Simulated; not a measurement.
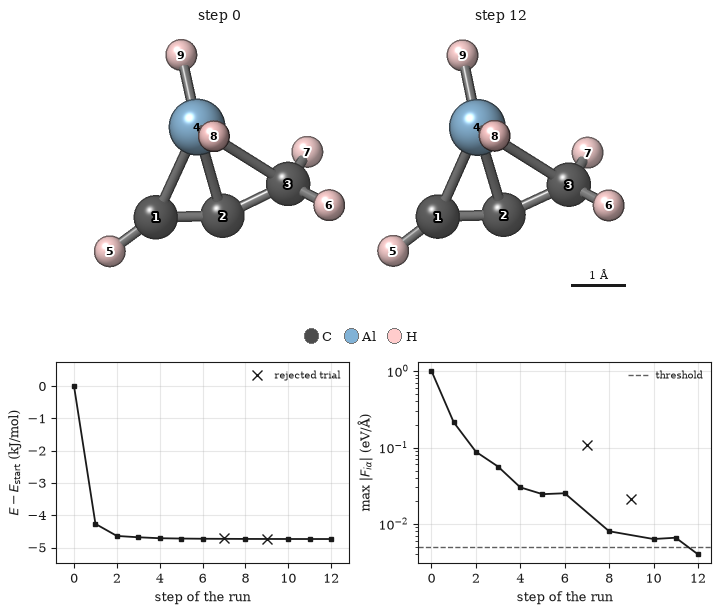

First and last geometry of a relaxation of C$_{3}$H$_{5}$Al, with the history of the run. The picture is a ball-and-stick view, seen at a tilt.



These are results of RKS PBE0-D4/def2-TZVP, not measurements. Set-up: force threshold 0.005 eV/Å; at most 200 steps.

Q: Read the history and describe the run.

A: It converged. H5 moves most after the best rigid fit: 0.047 Å. By element the largest moves are H 0.047 Å, C 0.023 Å, Al 0.015 Å. Near-neighbour distances that change, for instance: C1–Al4 2.073 → 2.043 Å, C2–Al4 2.115 → 2.093 Å, C2–C3 1.372 → 1.351 Å, C3–H6 1.104 → 1.085 Å. After 10 accepted moves (12 points after the start) the energy has fallen by 4.74 kJ/mol. The largest force component goes from 1 to 0.004 eV/Å. The line search rejected the trial steps at points 7, 9 of the run, counted from 0. Cost: 43 s on 2 threads of Arm Neoverse V1 (shared host).
